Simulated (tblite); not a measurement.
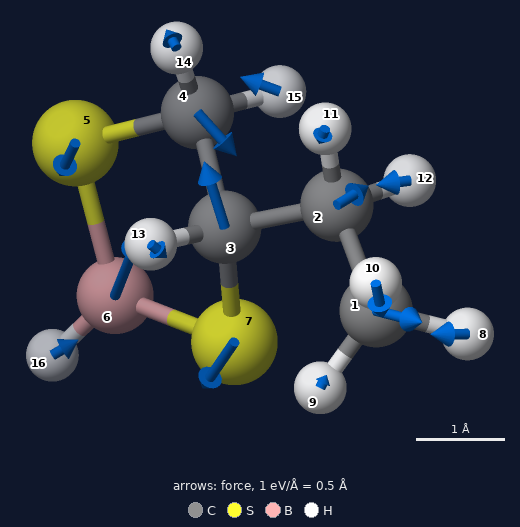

Starting geometry of C₄H₉BS₂ with the computed forces as blue arrows. Style: ball-and-stick. Shown from a free direction.

Computed with GFN2-xTB geometry optimisation, gas phase in tblite 0.8.0. 

Q: What follows when this structure is relaxed?

A: It isn't relaxed: the largest force vector, on B6, is 2.88 eV/Å. The final displacements have little in common with the starting forces (cosine between the two patterns 0.26). The largest move after the best rigid fit is that of H10, 0.83 Å. By element the largest moves are H 0.83 Å, B 0.28 Å, S 0.21 Å, C 0.19 Å. Among the contacts that change: B6–S7 1.895 → 1.770 Å, S5–B6 1.889 → 1.775 Å, C3–S7 1.788 → 1.858 Å, C1–H10 1.122 → 1.088 Å. Among the angles between lasting bonds that change: S5–B6–S7 103.2° → 116.0°, C3–C4–H15 104.5° → 110.9°, S7–B6–H16 128.4° → 122.0°. Among other motions, torsion angles change about C1–C2 by about 55°. After 112 geometry steps the energy has fallen by 86.3 kJ/mol. Cost: 0.99 s on 1 thread of Intel(R) Xeon(R) Platinum 8488C (shared host).
